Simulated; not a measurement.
# C3H3F3O2 (methyl trifluoroacetate): levels of theory compared

Wanted: a comparison of 6 runs (B3LYP/6-31G*, BHLYP/6-31G*, PBE0/6-31G*, r2SCAN/6-31G*, revPBE/6-31G*, CCSD/6-31G*) of C3H3F3O2 (methyl trifluoroacetate). 

The calculation is run with an electronic-structure code.

64 further runs of the same task are left out: 64 set aside as unsound or not needed. Runs told in other sessions of the task aren't counted.

## (1) Starting point

The species is C3H3F3O2 (11 atoms), meant as a singlet with charge 0. As SMILES, `COC(=O)C(F)(F)F`. The C1–H10 distance was set to 1.962 Å, away from the relaxed value. At this shape a bond of the SMILES string is far longer than usual.

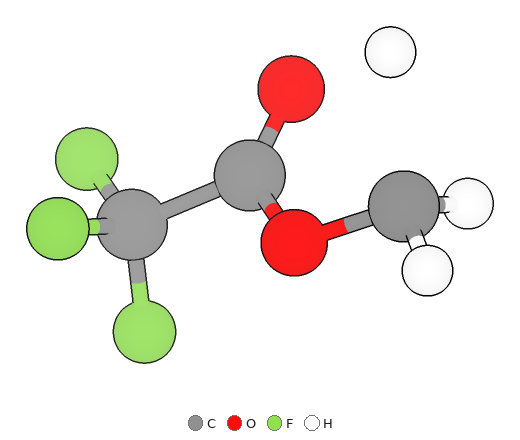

The structure, seen from a chosen angle (carbon grey, oxygen red, fluorine green, hydrogen white).

## (2) A single-point energy at B3LYP/6-31G(d) (spherical functions) (run 1)

in.yaml

```yaml
crystal:
  periodic: [false, false, false]
  atoms:
    - {symbol: C, position_ang: [0.183070, -1.670923, 0.984298]}
    - {symbol: O, position_ang: [-0.755900, -0.599183, 0.861728]}
    - {symbol: C, position_ang: [-0.833480, -0.052163, -0.336732]}
    - {symbol: O, position_ang: [-0.211720, -0.356673, -1.308282]}
    - {symbol: C, position_ang: [-1.878060, 1.085847, -0.320112]}
    - {symbol: F, position_ang: [-1.523470, 2.030647, 0.551688]}
    - {symbol: F, position_ang: [-1.979700, 1.634457, -1.517582]}
    - {symbol: F, position_ang: [-3.074620, 0.617837, 0.036138]}
    - {symbol: H, position_ang: [0.117620, -2.001083, 2.017328]}
    - {symbol: H, position_ang: [1.992680, -1.035020, 0.570100]}
    - {symbol: H, position_ang: [-0.079130, -2.479973, 0.302318]}
basis:
  gaussian:
    orbitals: 6-31G_st_-spherical.json
hamiltonian:
  xc: {name: B3LYP}
accuracy: high
output: {orbitals: {seedname: orbitals}}
```

The basis set 6-31G* is read from a file made from the Basis Set Exchange's data (not shown).

Run with:

```console
dft run in.yaml --threads 1 --pin off --max-ram 3480MiB --events-out events.jsonl --progress --plain --runs-dir runs
```

The log of the run:

```text
Warning: RAYON_NUM_THREADS=1 ignored (pool sized by the plan → 1); use --threads N
Functional definition: B3LYP
  name "B3LYP"
  parameter a0 = 0.2
  parameter ax = 0.72
  parameter ac = 0.81
  exchange = (1 - a0 - ax)*slater_x + ax*b88_x + a0*exact_x
  correlation = (1 - ac)*vwn_rpa_c + ac*lyp_c
2803 factors; integrals over basis functions are off by at most 9.5e-9 eV
mean field evaluation 1: about -15392.9768 eV, gradient 6.4e1 eV
mean field evaluation 2: about -15376.5599 eV, gradient 1.1e2 eV
mean field evaluation 4: about -15400.0147 eV, gradient 9.3e0 eV
mean field evaluation 8: about -15400.4987 eV, gradient 1.1e0 eV
mean field evaluation 16: about -15400.5016 eV, gradient 3.9e-4 eV
mean field -15400.50157668 eV, -565.9579941079 hartree, gradient 4.1e-8 eV, S^2 0.000000; 0 other end points of the search recorded, 0 dependent functions left out
reference -15400.50161034 eV, -565.9579953450 hartree; 32, 32 occupied and 86, 86 virtual orbitals, 2803 factors
Total energy: -15400.50161034 eV, -565.9579953450 hartree
```

Wall time 18 s (1 thread of Arm Neoverse V1, shared host); peak memory 0.52 GiB.

## (3) The energy at BHLYP/6-31G(d) (spherical functions) (run 2)

in.yaml: that of step 2 with these lines changed.

```diff
@@ -1 +1,4 @@
+basis:
+  gaussian:
+    orbitals: 6-31G_st_-spherical.json
 crystal:
@@ -14,8 +17,6 @@
     - {symbol: H, position_ang: [-0.079130, -2.479973, 0.302318]}
-basis:
-  gaussian:
-    orbitals: 6-31G_st_-spherical.json
 hamiltonian:
-  xc: {name: B3LYP}
+  xc: {name: BHLYP}
 accuracy: high
-output: {orbitals: {seedname: orbitals}}
+output:
+  orbitals: {seedname: orbitals}
```

The basis set 6-31G* is read from a file made from the Basis Set Exchange's data (not shown).

Run with:

```console
dft run in.yaml --threads 1 --pin off --max-ram 3480MiB --events-out events.jsonl --progress --plain --runs-dir runs
```

The log of the run:

```text
Warning: RAYON_NUM_THREADS=1 ignored (pool sized by the plan → 1); use --threads N
Functional definition: BHLYP
  name "BHLYP"
  parameter a = 0.5
  exchange = (1 - a)*b88_x + a*exact_x
  correlation = lyp_c
2803 factors; integrals over basis functions are off by at most 9.5e-9 eV
mean field evaluation 1: about -15387.3908 eV, gradient 5.9e1 eV
mean field evaluation 2: about -15383.6503 eV, gradient 7.7e1 eV
mean field evaluation 4: about -15393.4044 eV, gradient 4.7e0 eV
mean field evaluation 8: about -15393.5203 eV, gradient 2.8e-1 eV
mean field evaluation 16: about -15393.5205 eV, gradient 1.4e-4 eV
mean field -15393.52048942 eV, -565.7014438832 hartree, gradient 4.8e-8 eV, S^2 0.000000; 0 other end points of the search recorded, 0 dependent functions left out
reference -15393.52051243 eV, -565.7014447287 hartree; 32, 32 occupied and 86, 86 virtual orbitals, 2803 factors
Total energy: -15393.52051243 eV, -565.7014447287 hartree
```

It took 17 s on 1 thread of Arm Neoverse V1, shared host; peak memory 0.52 GiB.

## (4) A single-point energy at PBE0/6-31G(d) (spherical functions) (run 3)

molecule.yaml

```yaml
crystal:
  periodic: [false, false, false]
  atoms:
    - {symbol: C, position_ang: [0.183070, -1.670923, 0.984298]}
    - {symbol: O, position_ang: [-0.755900, -0.599183, 0.861728]}
    - {symbol: C, position_ang: [-0.833480, -0.052163, -0.336732]}
    - {symbol: O, position_ang: [-0.211720, -0.356673, -1.308282]}
    - {symbol: C, position_ang: [-1.878060, 1.085847, -0.320112]}
    - {symbol: F, position_ang: [-1.523470, 2.030647, 0.551688]}
    - {symbol: F, position_ang: [-1.979700, 1.634457, -1.517582]}
    - {symbol: F, position_ang: [-3.074620, 0.617837, 0.036138]}
    - {symbol: H, position_ang: [0.117620, -2.001083, 2.017328]}
    - {symbol: H, position_ang: [1.992680, -1.035020, 0.570100]}
    - {symbol: H, position_ang: [-0.079130, -2.479973, 0.302318]}
basis:
  gaussian:
    orbitals: 6-31G_st_-spherical.json
total_charge: 0
hamiltonian:
  xc: {name: PBE0}
accuracy: high
output:
  orbitals: {seedname: orbitals}
```

The basis set 6-31G* is read from a file made from the Basis Set Exchange's data (not shown).

Run with:

```console
dft run molecule.yaml --threads 1 --pin off --max-ram 3480MiB --events-out events.jsonl --progress --plain --runs-dir runs
```

The log of the run:

```text
Warning: RAYON_NUM_THREADS=1 ignored (pool sized by the plan → 1); use --threads N
Functional definition: PBE0
  name "PBE0"
  parameter a = 0.25
  parameter kappa = 0.804
  parameter beta = 0.06672455060314922
  exchange = (1 - a)*pbe_x(kappa = kappa, mu = beta*pi^2/3) + a*exact_x
  correlation = pbe_c(beta = beta)
2803 factors; integrals over basis functions are off by at most 9.5e-9 eV
mean field evaluation 1: about -15378.6176 eV, gradient 5.9e1 eV
mean field evaluation 2: about -15366.9500 eV, gradient 9.9e1 eV
mean field evaluation 4: about -15384.6218 eV, gradient 7.2e0 eV
mean field evaluation 8: about -15385.1146 eV, gradient 1.0e0 eV
mean field evaluation 16: about -15385.1174 eV, gradient 2.6e-4 eV
mean field -15385.11738271 eV, -565.3926354074 hartree, gradient 7.0e-9 eV, S^2 0.000000; 0 other end points of the search recorded, 0 dependent functions left out
reference -15385.11738431 eV, -565.3926354663 hartree; 32, 32 occupied and 86, 86 virtual orbitals, 2803 factors
Total energy: -15385.11738431 eV, -565.3926354663 hartree
```

Wall time 17 s (1 thread of Arm Neoverse V1, shared host); peak memory 0.52 GiB.

Runs 4 to 5 aren't shown in full; the table further down has their settings and results.

## (5) The energy at CCSD/6-31G(d) (spherical functions) (run 6)

job.yaml

```yaml
crystal:
  periodic: [false, false, false]
  atoms:
    - {symbol: C, position_ang: [0.183070, -1.670923, 0.984298]}
    - {symbol: O, position_ang: [-0.755900, -0.599183, 0.861728]}
    - {symbol: C, position_ang: [-0.833480, -0.052163, -0.336732]}
    - {symbol: O, position_ang: [-0.211720, -0.356673, -1.308282]}
    - {symbol: C, position_ang: [-1.878060, 1.085847, -0.320112]}
    - {symbol: F, position_ang: [-1.523470, 2.030647, 0.551688]}
    - {symbol: F, position_ang: [-1.979700, 1.634457, -1.517582]}
    - {symbol: F, position_ang: [-3.074620, 0.617837, 0.036138]}
    - {symbol: H, position_ang: [0.117620, -2.001083, 2.017328]}
    - {symbol: H, position_ang: [1.992680, -1.035020, 0.570100]}
    - {symbol: H, position_ang: [-0.079130, -2.479973, 0.302318]}
basis:
  gaussian:
    orbitals: 6-31G_st_-spherical.json
correlation:
  method: ccsd
  frozen_orbitals: {C: 1, F: 1, H: 0, O: 1}
accuracy: high
scf:
  omitted_lower_state_checks: [cluster_reference, increment]
```

The basis set 6-31G* is read from a file made from the Basis Set Exchange's data (not shown).

Run with:

```console
dft run job.yaml --threads 1 --pin off --max-ram 3480MiB --events-out events.jsonl --progress --plain --runs-dir runs
```

The log of the run:

```text
Warning: RAYON_NUM_THREADS=1 ignored (pool sized by the plan → 1); use --threads N
[... 12 lines left out ...]
8 core orbitals not correlated: weight in the atoms' cores, before any rotation towards them, 1.000 or more for the frozen orbitals, at most 0.000 for the correlated occupied ones
[... 26 lines left out ...]
Total energy: -15361.55766563 eV, -564.5268317742 hartree
Checks for a lower state left out: cluster_reference, increment
```

It took 2.2 min on 1 thread of Arm Neoverse V1, shared host; peak memory 1.4 GiB.

## (6) All runs side by side

| run | level | frozen core orbitals | energy (Eh) | HOMO energy (eV) | LUMO energy (eV) | HOMO–LUMO gap (eV) | wall time |
| --- | --- | --- | --- | --- | --- | --- | --- |
| 1 | B3LYP/6-31G* (spherical functions) | – | -565.957995 | -8.01 | -2.38 | 5.63 | 18 s |
| 2 | BHLYP/6-31G* (spherical functions) | – | -565.701445 | -9.31 | -1.10 | 8.21 | 17 s |
| 3 | PBE0/6-31G* (spherical functions) | – | -565.392635 | -8.24 | -2.13 | 6.11 | 17 s |
| 4 | r2SCAN/6-31G* (spherical functions) | – | -565.707685 | -7.27 | -3.01 | 4.27 | 26 s |
| 5 | revPBE/6-31G* (spherical functions) | – | -565.791089 | -6.75 | -2.98 | 3.77 | 14 s |
| 6 | CCSD/6-31G* (spherical functions) | 8 | -564.526832 | – | – | – | 2.2 min |

## (7) Outcome

| quantity | value |
| --- | --- |
| run 6: total energy | -564.52683 Eh |
| run 6: correlation energy (8 core orbitals frozen) | -1280.0 mEh |
| run 6: T1 diagnostic | 0.016 |

In words: Over runs 1, 2, 3, 4, 5 the HOMO–LUMO gap runs from 3.77 eV (revPBE/6-31G*) to 8.21 eV (BHLYP/6-31G*). Totals of different functionals can't be ranked against each other. In run 6 the log says that unrestricted orbitals would lower the reference, so the values rest on an unstable closed-shell determinant (other closed-shell runs at this shape may share the fault). In all runs a closed-shell determinant meets a far-stretched bond; if it breaks into open shells, such a determinant describes it badly, and no broken-symmetry solution was shown. All runs together took 3.7 min, the longest 2.2 min.
